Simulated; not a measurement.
**Single-point calculation, with input and output: Co3Si**

Co3Si (Im-3m, 4 atoms in the cell), computed with DFT, PBE, plane waves, PAW, spin-polarised.

The structure was made by a generator, so it may or may not be a known phase. Figures and captions count atoms from 1; the log counts them from 0 in places.

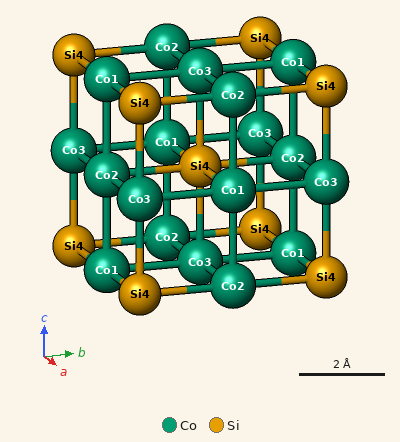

Fig. 1: The structure as given in the input (ball-and-stick view of the cell 2 times as large as that of the calculation, set on its symmetry axes, seen slightly off an axis; atoms are numbered from 1 in the order of the input). Near neighbours in the crystal (not all of them lie inside the picture): Co has 4 Co at 2.34 Å and 2 Si at 2.34 Å; Si has 6 Co at 2.34 Å.

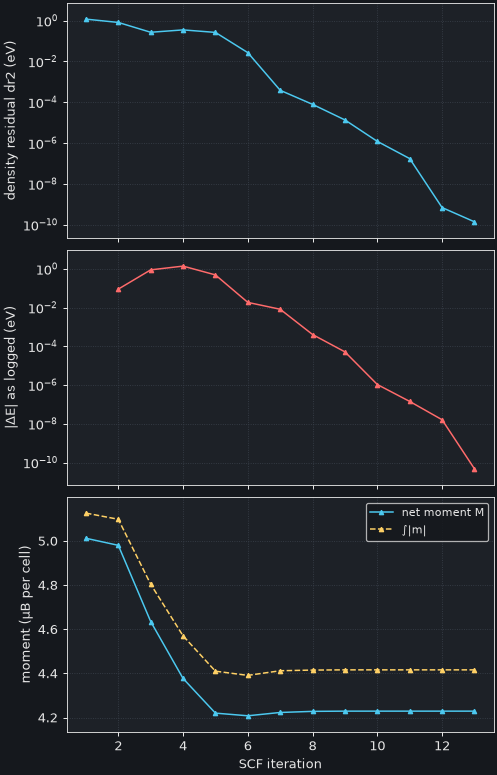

Fig. 2: Convergence of the self-consistent field: density residual dr2, size of the energy change and magnetic moment against the SCF iteration. The residual falls almost steadily, with no more than small rises. The net moment goes from 5.0 to 4.2 μB per cell.

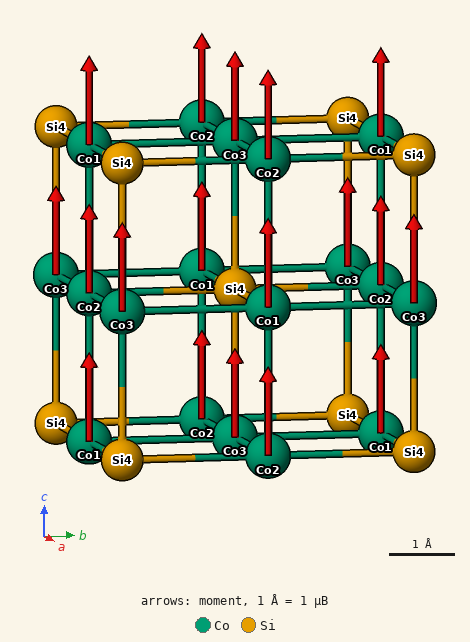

Fig. 3: Magnetic moments of the sites as red arrows (ball-and-stick view of the cell 2 times as large as that of the calculation, set on its symmetry axes, seen slightly off an axis; atoms are numbered from 1 in the order of the input); small moments hardly show. The run is collinear, so the axis drawn is arbitrary. Site moments: all 3 Co atoms (1.42 μB). They are counted near the atoms and needn't add up to the moment of the cell.

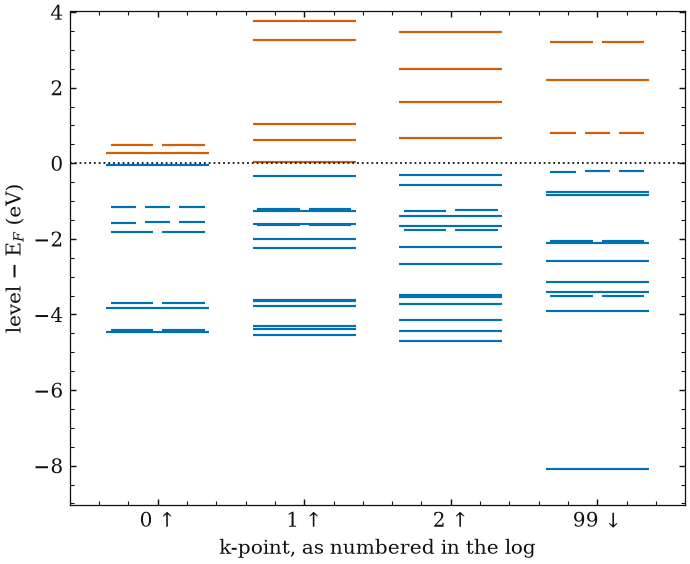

Fig. 4: Kohn–Sham levels near the Fermi level (dotted) at the few k-points that the log prints; levels within 0.02 eV of each other stand side by side. The system is metallic on the full mesh.

The input that produced these results follows, with the program's output.

**The input**
```yaml
crystal:
  lattice:
    - [-2.336731924, 2.336731924, 2.336731924]
    - [2.336731924, -2.336731924, 2.336731924]
    - [2.336731924, 2.336731924, -2.336731924]
  atoms:
    - { symbol: Co, position: [0.0, 0.5, 0.5], spin: 1.63 }
    - { symbol: Co, position: [0.5, 0.0, 0.5], spin: 1.63 }
    - { symbol: Co, position: [0.5, 0.5, 0.0], spin: 1.63 }
    - { symbol: Si, position: [0.0, 0.0, 0.0] }
basis:
  ecutwfc: 420
kpoints:
  mp_grid: { grid: [14, 14, 14], shift: [0.5, 0.5, 0.5] }
hamiltonian:
  xc: pbe
scf:
  occupations: { method: gaussian, width: 0.1 }
  mixing: { algorithm: msr1, beta: 0.05 }
output:
  forces: true
  eigenvalues: true
  stress: true
magnetization:
  spin_polarized: true
```

Run as:
```bash
dft run input.yaml --threads 1 --pin off --max-ram 2560MiB --backend cpu --events-out ev --progress --plain --runs-dir out
```

**What the program printed**
```
Engine: dft, x86_64-unknown-linux-gnu
Pseudopotentials: kind: paw
Pseudopotential: Co, paw, valence charge 17, recommended cutoff 420 eV (normal), Co.paw
Pseudopotential: Si, paw, valence charge 4, recommended cutoff 420 eV (normal), Si.paw
Functional definition: PBE
  parameter kappa = 0.804
  parameter beta = 0.06672455060314922
  exchange = pbe_x(kappa = kappa, mu = beta*pi^2/3)
  correlation = pbe_c(beta = beta)
Crystal: 4 atoms, lattice volume = 51.037 Å³
Basis set: ecut = 420 eV, 959 PW (Γ), exchange–correlation on 60×60×60 points (8 copies of the dense FFT grid, shifted against one another)
Bands: 36, of which v1, the nominal top of the filled ones, is band 28 counted from 1 (27 counted from 0)
Symmetry: 48 space group operations
Space group: Im-3m (ITA 229), of the structure as read, at distance tolerance 3.7e-5 Å
Magnetic group: BNS 229.140 (UNI 1642), of the structure as read, at distance tolerance 3.7e-5 Å
k-points: 100 of 2744
Non-local potential: Co, projectors of the file, l = 0: 3, l = 1: 2, l = 2: 3, l = 3: 1
Non-local potential: Si, projectors of the file, l = 0: 2, l = 1: 2, l = 2: 2
PAW form: soft (Blöchl's): semilocal exchange-correlation on the pseudo side does not see the compensation charge
PAW one-centre angular grid: Co, 590 points (default); XC on 64 Gauss nodes
PAW one-centre angular grid: Si, 110 points (default); XC on 64 Gauss nodes
Initial density: superposition of atomic densities (chi_scale 0.1, normalization cell)
Starting moments: Σ|m| = 4.89 μB on 3 of 4 sites
Initial wavefunctions: pseudopotential atomic-orbital guess
Functional: x = pbe(κ = 0.804, μ = 0.2195149727645171), c = pbe(β = 0.06672455060314922)
iter 1 solved again at ethr=2.15e-3 eV; its pass at ethr=3.10e-3 eV (dr2=1.18e0 eV) is discarded
SCF iter   1: F=—  HF=-16009.683498 eV  |F-HF|=—  |Δ(HF+E_count)|=         —  Δρ=6.33e-2 (↑1.75e-2 ↓6.33e-2)  dr2=1.19e0  dr2_m=5.08e-1  M=5.012 μB ∫|m|=5.126 μB  β_m=0.05  ethr=2.15e-3  ⟨swp⟩=1.0  Hψ=34166  notcnv=0
Mixer restart at iter 1: flushing history
preconditioner: auto → Kerker (q_TF=auto, 2.763 Å⁻¹)  [metal: Δε(μ)=0.005 eV  Ē_g=6.399 eV  σ=0.100 eV  W_gap=0.03  n_scr=18 (ndim 8)  ℏωp=28.9 eV  f_vac=0.000  D(μ)=4.07/eV (n_scr^D=42)]
spin=Collinear: Kerker preconditioning applied to the charge; magnetization (m = ρ↑ − ρ↓) channel mixes plain (no charge-response kernel on spin).
SCF iter   2: F=—  HF=-16009.592748 eV  |F-HF|=—  |Δ(HF+E_count)|=   9.07e-2  Δρ=5.59e-2 (↑1.61e-2 ↓5.59e-2)  dr2=8.19e-1  dr2_m=4.42e-1  M=4.980 μB ∫|m|=5.098 μB  β_m=0.24  ethr=2.15e-3  ⟨swp⟩=1.0  Hψ=7200  notcnv=0
SCF iter   3: F=—  HF=-16010.489131 eV  |F-HF|=—  |Δ(HF+E_count)|=   8.96e-1  Δρ=1.65e-2 (↑1.65e-2 ↓1.60e-2)  dr2=2.70e-1  dr2_m=5.72e-2  M=4.635 μB ∫|m|=4.804 μB  β_m=0.57  ethr=1.49e-3  ⟨swp⟩=2.0  Hψ=10238  notcnv=0
SCF iter   4: F=—  HF=-16011.887535 eV  |F-HF|=—  |Δ(HF+E_count)|=    1.40e0  Δρ=1.92e-2 (↑8.29e-3 ↓1.92e-2)  dr2=3.53e-1  dr2_m=2.83e-2  M=4.377 μB ∫|m|=4.570 μB  β_m=0.78  ethr=4.91e-4  ⟨swp⟩=2.1  Hψ=12569  notcnv=0  defer=339
SCF iter   5: F=—  HF=-16012.378222 eV  |F-HF|=—  |Δ(HF+E_count)|=   4.91e-1  Δρ=1.54e-2 (↑1.01e-2 ↓1.54e-2)  dr2=2.66e-1  dr2_m=4.79e-3  M=4.220 μB ∫|m|=4.410 μB  β_m=0.69  ethr=4.91e-4  ⟨swp⟩=2.0  Hψ=11304  notcnv=0  defer=347
SCF iter   6: F=—  HF=-16012.359558 eV  |F-HF|=—  |Δ(HF+E_count)|=   1.87e-2  Δρ=7.26e-3 (↑3.63e-3 ↓7.26e-3)  dr2=2.71e-2  dr2_m=1.97e-3  M=4.208 μB ∫|m|=4.391 μB  β_m=0.84  ethr=4.83e-4  ⟨swp⟩=2.1  Hψ=12439  notcnv=0  defer=349
SCF iter   7: F=—  HF=-16012.367824 eV  |F-HF|=—  |Δ(HF+E_count)|=   8.27e-3  Δρ=7.77e-4 (↑6.54e-4 ↓7.77e-4)  dr2=3.88e-4  dr2_m=2.06e-5  M=4.223 μB ∫|m|=4.412 μB  β_m=0.85  ethr=4.93e-5  ⟨swp⟩=2.0  Hψ=11106  notcnv=0  defer=351
SCF iter   8: F=—  HF=-16012.368233 eV  |F-HF|=—  |Δ(HF+E_count)|=   4.09e-4  Δρ=2.65e-4 (↑2.02e-4 ↓2.65e-4)  dr2=7.94e-5  dr2_m=3.17e-6  M=4.228 μB ∫|m|=4.415 μB  β_m=0.93  ethr=7.05e-7  ⟨swp⟩=2.0  Hψ=12709  notcnv=0  defer=351
SCF iter   9: F=—  HF=-16012.368285 eV  |F-HF|=—  |Δ(HF+E_count)|=   5.19e-5  Δρ=1.29e-4 (↑9.13e-5 ↓1.29e-4)  dr2=1.37e-5  dr2_m=3.01e-7  M=4.229 μB ∫|m|=4.416 μB  β_m=0.95  ethr=1.44e-7  ⟨swp⟩=2.0  Hψ=10057  notcnv=0  defer=351
SCF iter  10: F=—  HF=-16012.368284 eV  |F-HF|=—  |Δ(HF+E_count)|=   1.07e-6  Δρ=4.19e-5 (↑1.31e-5 ↓4.19e-5)  dr2=1.22e-6  dr2_m=1.15e-7  M=4.229 μB ∫|m|=4.416 μB  β_m=0.98  ethr=2.50e-8  ⟨swp⟩=2.0  Hψ=10059  notcnv=0  defer=351
SCF iter  11: F=—  HF=-16012.368284 eV  |F-HF|=—  |Δ(HF+E_count)|=   1.43e-7  Δρ=1.50e-5 (↑6.58e-6 ↓1.50e-5)  dr2=1.75e-7  dr2_m=9.52e-9  M=4.229 μB ∫|m|=4.416 μB  β_m=0.99  ethr=2.22e-9  ⟨swp⟩=2.1  Hψ=8755  notcnv=0  defer=351
SCF iter  12: F=—  HF=-16012.368284 eV  |F-HF|=—  |Δ(HF+E_count)|=   1.62e-8  Δρ=8.95e-7 (↑5.61e-7 ↓8.95e-7)  dr2=6.98e-10  dr2_m=2.23e-11  M=4.229 μB ∫|m|=4.416 μB  β_m=0.99  ethr=3.19e-10  ⟨swp⟩=2.0  Hψ=9670  notcnv=0  defer=351
SCF iter  13: F=-16012.368284 eV  HF=-16012.368284 eV  |F-HF|=1.13e-10  |Δ(HF+E_count)|=  4.73e-11  Δρ=4.06e-7 (↑1.82e-7 ↓4.06e-7)  dr2=1.40e-10  dr2_m=7.44e-12  M=4.229 μB ∫|m|=4.416 μB  ethr=1.27e-12  ⟨swp⟩=6.1  Hψ=25104  notcnv=0
SCF 1 converged in 13 iterations: F = -16012.368284 eV  dr2 = 1.40e-10
  greatest PAW one-centre occupation: 1.001 electrons in one spin orbital (limit 2), on the Co atom at site 2 (counted from 0), in its partial waves of l = 1
SCF converged after 13 iterations
Magnetization: 4.2291 μB (29.6145 up, 25.3855 down)
Absolute magnetization: 4.4161 μB (∫|ρ↑−ρ↓|, with the PAW one-centre terms)
Spin contamination: 0.0651 ħ² per cell (⟨S²⟩ above its minimum at these occupations)
Per-site moments (μB) at R_I (Å): [(1.4166995478452677, 0.96390191865), (1.4166995478452673, 0.96390191865), (1.4166995478452684, 0.96390191865), (-0.005969980805718088, 0.96390191865)]
Free energy (F): -16012.368284 eV
Harris-Foulkes:  -16012.368284 eV  (|F-HF|=1.13e-10)
Internal energy: -16012.346818 eV  (E = F + TS)
E sigma→0 (E₀):  -16012.357551 eV
Entropy (-TS):   -0.021466 eV (-5.366 meV/atom)
Fermi energy:    14.526726 eV
--- Per-component energies (eV) ---
  E_band       = -904.597989
  E_kinetic    = 1405.678818
  E_local      = -10495.828011  (includes V_loc(G=0)·N_el)
  E_nonlocal   = 1399.518501
  E_hartree    = 4466.299955
  E_xc         = -530.805203
  E_vxc        = -660.410982  (∫ρ·V_xc dr)
  E_paw        = -5067.822080  (= ΣΔE_a)
  E_vpaw       = -1486.154918  (= ΣTr[D̂ρ^β])
  E_aug_tail   = 0.000248  (compensation charges beyond the density's cutoff)
  E_ewald      = -7189.389048
  E_smearing   = -0.021466  (= −TS)
  E_closure    = -0.000000  (closes the sum)
  Σ components = -16012.368284   (vs F -16012.368284, Δ=0.00e0)
--- Forces (eV/Å), atoms counted from 1 ---
  atom   1  Co     0.00000000    -0.00000000     0.00000000
  atom   2  Co     0.00000000     0.00000000     0.00000000
  atom   3  Co     0.00000000    -0.00000000     0.00000000
  atom   4  Si    -0.00000000     0.00000000     0.00000000
  max |Σ_I F_I| component: 2.40e-28 eV/Å
--- Stress (GPa, compression-positive) ---
        0.031346       0.000000       0.000000
       -0.000000       0.031346       0.000000
        0.000000       0.000000       0.031346
  P = ⅓ Tr σ = 0.0313 GPa (0.313 kbar)
--- Band table (eV; the first three rows and the last of 200) ---
  k-point 0 ↑: bands = ["-81.2678", "-81.2081", "-81.2081", "-44.7622", "-44.7622", "-44.7619", "-44.4593", "-44.4590", "-44.4590", "-44.3425", "-44.3419", "-44.3419", "3.8891", "10.0557", "10.1198", "10.1198", "10.7023", "10.8434", "10.8434", "12.7105", "12.7105", "12.9569", "12.9683", "12.9683", "13.3663", "13.3663", "13.3702", "14.4782", "14.7960", "15.0065", "15.0065", "18.6559", "18.6559", "19.4672", "19.8351", "23.0100"]
  k-point 1 ↑: bands = ["-81.2658", "-81.2101", "-81.2081", "-44.7622", "-44.7509", "-44.7503", "-44.4708", "-44.4701", "-44.4587", "-44.3435", "-44.3423", "-44.3419", "4.0845", "9.9903", "10.1345", "10.2166", "10.7383", "10.8849", "10.9216", "12.2901", "12.5178", "12.8883", "12.9032", "12.9325", "13.2725", "13.3244", "13.3290", "14.1987", "14.5515", "15.1539", "15.5572", "17.7921", "18.2822", "19.7568", "20.3585", "23.1323"]
  k-point 2 ↑: bands = ["-81.2626", "-81.2133", "-81.2082", "-44.7623", "-44.7328", "-44.7315", "-44.4895", "-44.4882", "-44.4580", "-44.3449", "-44.3430", "-44.3418", "4.4016", "9.8364", "10.0975", "10.3726", "10.8000", "10.9896", "11.0401", "11.8743", "12.3119", "12.7502", "12.7648", "12.8649", "13.1222", "13.2769", "13.2900", "13.9529", "14.2148", "15.1863", "16.1500", "17.0285", "18.0093", "19.9708", "21.0931", "23.2809"]
  k-point 99 ↓: bands = ["-79.5691", "-79.5684", "-79.5078", "-43.0278", "-43.0278", "-43.0243", "-42.9369", "-42.9369", "-42.9363", "-42.6853", "-42.6810", "-42.6810", "6.4478", "10.6173", "11.0090", "11.0090", "11.1102", "11.3892", "11.9386", "12.4205", "12.4703", "12.4703", "13.6872", "13.7607", "14.3071", "14.3216", "14.3216", "15.3210", "15.3210", "15.3315", "16.7412", "17.7287", "17.7308", "22.6705", "22.6705", "22.8203"]
```

**Key numbers**

```tsv
quantity	value
outcome	converged
space group (tolerance 0.01 Å)	Im-3m (229)
electrons treated	55
free energy	−16012.3683 eV
Fermi energy	14.527 eV
gap on the k-point mesh	none (metallic)
net moment of the cell	4.23 μB
integrated absolute moment	4.42 μB
pressure	0.03 GPa
largest force (length of the vector)	under 0.001 eV/Å
hardware	1 thread of Intel Xeon @ 2.50GHz (Skylake/Cascade Lake), 64 GiB of memory available, shared host
wall time	34 s
peak memory	0.63 GiB
```

**Notes**

Settings chosen away from the usual ones: kpoints.mp_grid.shift set to [0.5, 0.5, 0.5]; scf.mixing.algorithm set to msr1; scf.mixing.beta set to 0.05.
